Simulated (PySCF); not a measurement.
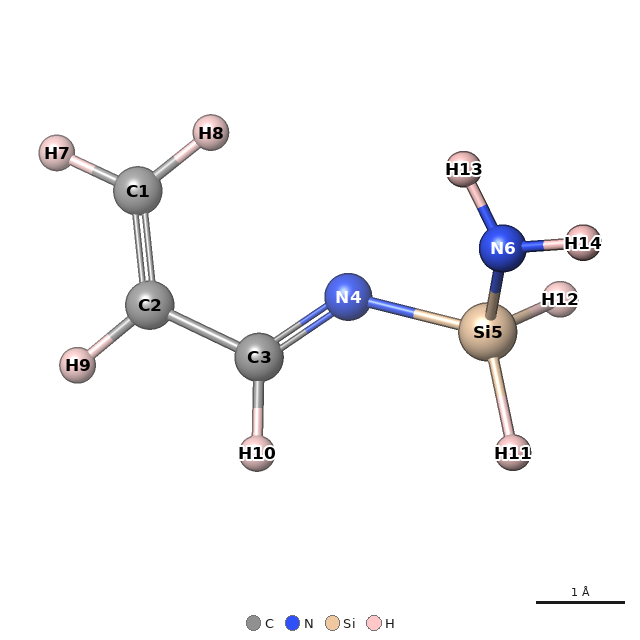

Orthographic view. Depth is shown by fading: the farther an atom, the more it takes the colour of the background. Computed geometry: GFN2-xTB optimisation. No frequency run is at hand to confirm it as a minimum.

Write a MOL file (V2000) with the atoms in numerical order, bonds sorted by atom number with the orders drawn, and coordinates in the frame of the picture: x right, y up, z towards the viewer, origin at the mean position.

```
C3H8N2Si
                    3D

 14 13  0  0  0  0  0  0  0  0999 V2000
   -2.1800    1.0800   -1.1000 C   0  0  0  0  0  0  0  0  0  0  0  0
   -2.0400   -0.2200   -0.8800 C   0  0  0  0  0  0  0  0  0  0  0  0
   -0.8000   -0.8200   -0.4100 C   0  0  0  0  0  0  0  0  0  0  0  0
    0.2200   -0.1300   -0.1400 N   0  0  0  0  0  0  0  0  0  0  0  0
    1.8100   -0.5300    0.3800 Si  0  0  0  0  0  4  0  0  0  0  0  0
    1.9800    0.4200    1.8100 N   0  0  0  0  0  0  0  0  0  0  0  0
   -3.1000    1.5100   -1.4500 H   0  0  0  0  0  0  0  0  0  0  0  0
   -1.3500    1.7400   -0.9400 H   0  0  0  0  0  0  0  0  0  0  0  0
   -2.8700   -0.9100   -1.0300 H   0  0  0  0  0  0  0  0  0  0  0  0
   -0.8200   -1.9100   -0.3000 H   0  0  0  0  0  0  0  0  0  0  0  0
    2.0900   -1.9000    0.8000 H   0  0  0  0  0  0  0  0  0  0  0  0
    2.6300   -0.1600   -0.7800 H   0  0  0  0  0  0  0  0  0  0  0  0
    1.5300    1.3300    1.8200 H   0  0  0  0  0  0  0  0  0  0  0  0
    2.8900    0.4900    2.2200 H   0  0  0  0  0  0  0  0  0  0  0  0
  1  2  2  0
  1  7  1  0
  1  8  1  0
  2  3  1  0
  2  9  1  0
  3  4  2  0
  3 10  1  0
  4  5  1  0
  5  6  1  0
  5 11  1  0
  5 12  1  0
  6 13  1  0
  6 14  1  0
M  END
```

Run time: the TDDFT wB97X-D/def2-SVPD run behind this (14 atoms in its input) took 54 s of wall time on one thread of Arm Neoverse N1, with a peak memory of 0.77 GiB. The host was shared, so the time is rough.
